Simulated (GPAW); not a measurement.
# 1 ML Cr on Ru(0001), fcc site, 1 substrate layers: which magnetic order is lowest

A self-consistent run ends on one state, which hangs on the start. Several orders of 1 ML Cr on Ru(0001), fcc site, 1 substrate layers are started in GPAW and their energies compared.

Program: GPAW 26.7.0. Level of theory: LDA; plane waves with GPAW's PAW setups, scalar-relativistic. Results are calculated unless marked as measured.

## 1. The starting structure

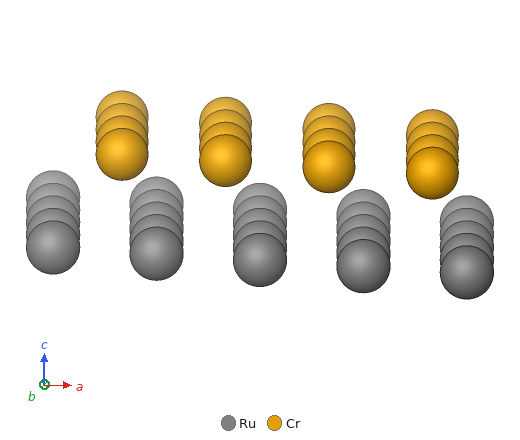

The cell as given, nearly edge on (ruthenium grey, chromium orange). 4×4×1 cells are drawn. Some periodic images of atoms are drawn too.

The cell holds 2 atoms: 1 Ru and 1 Cr. Its edges and angles: a = 2.706 Å, b = 2.706 Å, c = 16.119 Å, α = 90.0°, β = 90.0°, γ = 120.0°. pseudomorphic film on the substrate's lattice, hard-sphere layer spacings, unrelaxed, 14 A of vacuum. Vacuum lies along c.

Coordinates:

```
Ru Cr
1.0
     2.70580    0.00000    0.00000
    -1.35290    2.34329    0.00000
     0.00000    0.00000   16.11937
Ru Cr
1 1
Cartesian
  0.0000 0.0000 7.0000
  1.3529 0.7811 9.1194
```

## 2. Run 1 (ferro +)

The parallel start comes first: it fits the smallest cell, keeps the most symmetry and shows whether parallel moments form.

Input file order1.py:

```python
import json
import numpy as np
from ase import Atoms
from ase.parallel import paropen, parprint
from gpaw import GPAW

atoms = Atoms(['Ru', 'Cr'],
    cell=[[2.7058, 0.0, 0.0],
         [-1.3529, 2.343292, 0.0],
         [0.0, 0.0, 16.119366]],
    scaled_positions=[[0.0, 0.0, 0.43426],
         [0.666667, 0.333333, 0.56574]],
    pbc=True,
    magmoms=[0.0, 2.5])
atoms.calc = GPAW(mode={'name': 'pw', 'ecut': 550},
    xc='LDA',
    kpts={'size': (12, 12, 1), 'gamma': True},
    occupations={'name': 'fermi-dirac', 'width': 0.1},
    convergence={'density': 1e-05, 'energy': 1e-05},
    maxiter=200,
    symmetry={'tolerance': 1e-4},
    txt='order1.txt')
e = atoms.get_potential_energy(force_consistent=True)
res = {'free_energy': e, 'energy_sigma0': atoms.get_potential_energy(), 'fermi_energy': atoms.calc.get_fermi_level()}
res['moments'] = atoms.get_magnetic_moments().tolist()
res['total'] = atoms.get_magnetic_moment()
parprint('site moments (muB):', np.round(res['moments'], 3))
parprint(f"total moment: {res['total']:.3f} muB")
parprint(f'free energy: {e:.6f} eV')
atoms.calc.write('order1.gpw')
with paropen('results.json', 'w') as f:
    json.dump(res, f)
```

On the command line:

```sh
$ OMP_NUM_THREADS=1 python3 order1.py > order1.log
```

Numbers of over 12 decimals in the logs are rounded to 6 here.

What it wrote:

```text
site moments (muB): [-0.  0.]
total moment: 0.000 muB
free energy: -18.511838 eV

--- order1.txt ---
Input parameters:
  mode=PW(ecut=550),
  convergence={'density': 1e-05, 'energy': 1e-05},
  kpts=MonkhorstPack(size=(12, 12, 1), gamma=True),
  maxiter=200,
  occupations=Occupations(name='fermi-dirac', width=0.1),
  symmetry=Symmetry(tolerance=0.0001),
  xc=XC(name='LDA')

Diagonalizing LCAO Hamiltonian
Converting LCAO to pw mode

           Cr

       Ru

Atoms  # Å, Bohr magnetons
|   | symbol |        x |        y |        z |    initial magnetic moments |
|---|--------|----------|----------|----------|-----------------------------|
| 0 |     Ru | 0.000000 | 0.000000 | 6.999996 | ( 0.0000,  0.0000,  0.0000) |
| 1 |     Cr | 1.352901 | 0.781097 | 9.119370 | ( 0.0000,  0.0000,  2.5000) |

Unit cell  # Å
| periodic |         x |        y |         z |   lengths |     angles |
|----------|-----------|----------|-----------|-----------|------------|
|      yes |  2.705800 | 0.000000 |  0.000000 |  2.705800 |  90.000000 |
|      yes | -1.352900 | 2.343292 |  0.000000 |  2.705800 |  90.000000 |
|      yes |  0.000000 | 0.000000 | 16.119366 | 16.119366 | 119.999995 |

Number of symmetries: 6

BZ-sampling:
  Number of BZ points: 144
  Number of IBZ points: 19

  Monkhorst-Pack size: [12, 12, 1]
  Monkhorst-Pack shift: [0.041667, 0.041667, 0.0]

K-points  # in reciprocal-cell coordinates
|     |                                coordinates |     weight |
|-----|--------------------------------------------|------------|
|   0 | ( -0.00000000,  -0.00000000,   0.00000000) | 0.00694444 |
|   1 | (  0.08333333,  -0.00000000,   0.00000000) | 0.04166667 |
|   2 | (  0.16666667,  -0.08333333,   0.00000000) | 0.04166667 |
|   3 | (  0.16666667,  -0.00000000,   0.00000000) | 0.04166667 |
|   4 | (  0.25000000,  -0.08333333,   0.00000000) | 0.08333333 |
|   5 | (  0.25000000,  -0.00000000,   0.00000000) | 0.04166667 |
|   6 | (  0.33333333,  -0.16666667,   0.00000000) | 0.04166667 |
|   7 | (  0.33333333,  -0.08333333,   0.00000000) | 0.08333333 |
|   8 | (  0.33333333,  -0.00000000,   0.00000000) | 0.04166667 |
|   9 | (  0.33333333,   0.33333333,   0.00000000) | 0.01388889 |
| ... |                                            |            |
|  18 | (  0.50000000,   0.50000000,   0.00000000) | 0.02083333 |

Plane wave coefficients: 3022
Cutoff: 550.0 eV

Spin-components: 2 (collinear spins)
Bands:           19
Projectors:      12
Spin-degeneracy: 1
Datatype:        complex128

Parallelization:
  kpt:    1
  domain: 1
  band:   1

Density:
  Valence electrons: 22.0
  Components: 2
  Grid points: [15 15 90]
  Charge: 0.0  # |e|

Potential:
  Grid points: [15 15 90]

species:
  Ru:
    name:    Ruthenium
    Z:       44.0
    valence: 16
    core:    28
    charge:  0.0  # [|e|]
    compensation charges:
      type: gauss
      rc: 0.39  # [Å]
      lmax: 2
    cutoffs:
      filter: 2.16  # [Å]
      core: 1.30  # [Å]
    projectors
    | kind |    occ | energy [eV] | rcut [Å] |
    |------|--------|-------------|----------|
    |   4s |  2.000 |     -76.385 |    1.281 |
    |   5s |  1.000 |      -4.507 |    1.281 |
    |   4p |  6.000 |     -46.536 |    1.286 |
    |   5p |  0.000 |      -1.033 |    1.286 |
    |   4d |  7.000 |      -5.402 |    1.254 |
    |    d |        |      21.810 |    1.254 |

    Using partial waves for Ru as LCAO basis

  Cr:
    name:    Chromium
    Z:       24.0
    valence: 6
    core:    18
    charge:  0.0  # [|e|]
    compensation charges:
      type: gauss
      rc: 0.35  # [Å]
      lmax: 2
    cutoffs:
      filter: 2.14  # [Å]
      core: 3.04  # [Å]
    projectors
    | kind |    occ | energy [eV] | rcut [Å] |
    |------|--------|-------------|----------|
    |   4s |  1.000 |      -4.191 |    1.164 |
    |   4p |  0.000 |      -1.079 |    1.217 |
    |   3d |  5.000 |      -3.128 |    1.111 |
    |    s |        |      23.021 |    1.164 |
    |    p |        |      26.132 |    1.217 |
    |    d |        |      24.083 |    1.111 |

    Using partial waves for Cr as LCAO basis

Reference energy: -151650.098317  # eV

eigensolver:
  PPCG
  Converge bands: occupied
  niter=2

density mixing:
  MSR1-Mixer
  Pratt-step length: 0.05
  Maximum mixing coefficient: 0.75
  Old densities: 10
  SVD Regularization: 0.005
  Good broyden scale: 1.0
  Trust region scale: 1.0
  Backstep threshold: 4.0
  History deletion threshold: 6.0
  Fourier metric: weight=20.0, sigma=0.015

occupation numbers:
  Fermi-Dirac:
    width: 0.1000  # eV

poisson solver:
  ecut: 4400.0  # eV

xc functional:
  name: None

convergence criteria:
- Maximum integral of absolute [dens]ity change: 1e-05 electrons / valence electron
- Maximum [total energy] change in last 3 cyles: 1e-05 eV / valence electron
- Maximum integral of absolute [eigenst]ate change: 4e-08 eV^2 / valence electron
maximum number of iterations: 200

SCF iterations
|iter     |      energy | eigst |  dens |  magmom |
|---------|-------------|-------|-------|---------|
|iter:   1|       0s |  -25.992199 | +0.24 |       |  +2.4904|
|iter:   2|       3s |  -26.017609 | -0.17 | -0.40 |  +2.4180|
|iter:   3|       6s |  -19.593163 | -0.78 | -0.50 |  +2.4109|
|iter:   4|       9s |  -19.649731 | -1.07 | -0.87 |  +2.3543|
|iter:   5|      11s |  -18.453300 | -0.89 | -0.73 |  +2.1733|
|iter:   6|      14s |  -18.410768 | -1.64 | -1.12 |  +2.0519|
|iter:   7|      17s |  -18.403506 | -1.76 | -1.21 |  +1.7917|
|iter:   8|      20s |  -18.393293 | -2.03 | -1.38 |  +1.6304|
|iter:   9|      23s |  -18.411233 | -2.38 | -1.47 |  +1.3012|
|iter:  10|      25s |  -18.421665 | -2.88 | -1.76 |  +1.0510|
[... 15 iterations left out ...]
|iter:  26|      69s |  -18.452251 | -4.10 | -2.64 |  +0.0047|
|iter:  27|      72s |  -18.452328 | -4.89 | -3.08 |  +0.0065|
|iter:  28|      75s |  -18.452304c| -5.36 | -3.39 |  +0.0019|
|iter:  29|      78s |  -18.452307c| -5.61 | -3.76 |  +0.0016|
|iter:  30|      80s |  -18.452326c| -5.87 | -3.85 |  +0.0008|
|iter:  31|      83s |  -18.452329c| -6.45 | -4.06 |  +0.0001|
|iter:  32|      86s |  -18.452321c| -6.81 | -4.11 |  +0.0001|
|iter:  33|      88s |  -18.452323c| -7.13 | -4.69 |  -0.0000|
|iter:  34|      90s |  -18.452323c| -7.25 | -5.27c|  +0.0001|
|iter:  35|      91s |  -18.452323c| -7.53c| -5.49c|  +0.0001|

Converged in 35 steps
Energy contributions relative to reference atoms: (reference = -151650.098317)

Energy contributions:
  Kinetic:         -36.570565
  Coulomb:          24.504181
  Zero:             -0.151716
  External:          0.000000
  Xc:               -6.174709
  Entropy:          -0.119030
  Spinorbit:         0.000000
  ----------------------------
  Free energy:     -18.511838
  Extrapolated:    -18.452323

dipole moment: (-2.386959, -9.571805, 0.008245)  # |e|*Ang

Total magnetic moment: (0.000000, 0.000000, 0.000083)

Local magnetic moments
|        x |        y |         z |
|----------|----------|-----------|
| 0.000000 | 0.000000 | -0.000027 |  # Ru   0
| 0.000000 | 0.000000 |  0.000108 |  # Cr   1

Fermi level: -0.801
Eigenvalues  # (at kpt = [-0.000, -0.000, 0.000])
| band index |      eig [eV] | occ [0-1] |      eig [eV] | occ [0-1] |
|------------|---------------|-----------|---------------|-----------|
|          0 |       -73.102 |     1.000 |       -73.102 |     1.000 |
|        ... |               |           |               |           |
|          4 |        -6.784 |     1.000 |        -6.784 |     1.000 |
|          5 |        -5.273 |     1.000 |        -5.273 |     1.000 |
|          6 |        -2.530 |     1.000 |        -2.530 |     1.000 |
|          7 |        -2.530 |     1.000 |        -2.530 |     1.000 |
|          8 |        -2.196 |     1.000 |        -2.196 |     1.000 |
|          9 |        -1.362 |     0.996 |        -1.362 |     0.996 |
|         10 |        -1.152 |     0.971 |        -1.152 |     0.971 |
|         11 |        -1.152 |     0.971 |        -1.152 |     0.971 |
|         12 |        -0.130 |     0.001 |        -0.130 |     0.001 |
|         13 |        -0.130 |     0.001 |        -0.130 |     0.001 |
|         14 |         0.193 |     0.000 |         0.193 |     0.000 |
|         15 |         0.737 |     0.000 |         0.737 |     0.000 |
|         16 |         0.737 |     0.000 |         0.737 |     0.000 |
|         17 |         4.072 |     0.000 |         4.072 |     0.000 |
|         18 |         4.291 |     0.000 |         4.291 |     0.000 |

No gap
No difference between direct/indirect transitions
```

Wall time 98 s (1 MPI rank of Intel Xeon Platinum 8175M at 2.50GHz (Skylake/Cascade Lake), shared host); peak memory 0.22 GiB.

Spin moment in the augmentation sphere by atom:

| atom | spin moment in the augmentation sphere (μB) |
| --- | --- |
| Ru1 | 0.0000 |
| Cr2 | 0.0001 |

This step gave:

* final state: non-magnetic

After 35 cycles the seed has died away: no moment is left.

[end of part 1 of 2]

[Logs and program files are shortened in this print: banners, set-up blocks, solver, clock and traceback lines can be left out without a mark of their own.]

[Logs are printed without paths, hosts, clocks, repeated set-up lines and the standing remarks that a program may print on its own settings, such as how far it seeks lower states.]

[Hosts, paths, dates, database ids (printed as entryN), source tags and the programs' standing remarks are cut or masked in the printed files.]

[Where a cell is said to come from a database of computed structures, the database is the Materials Project.]
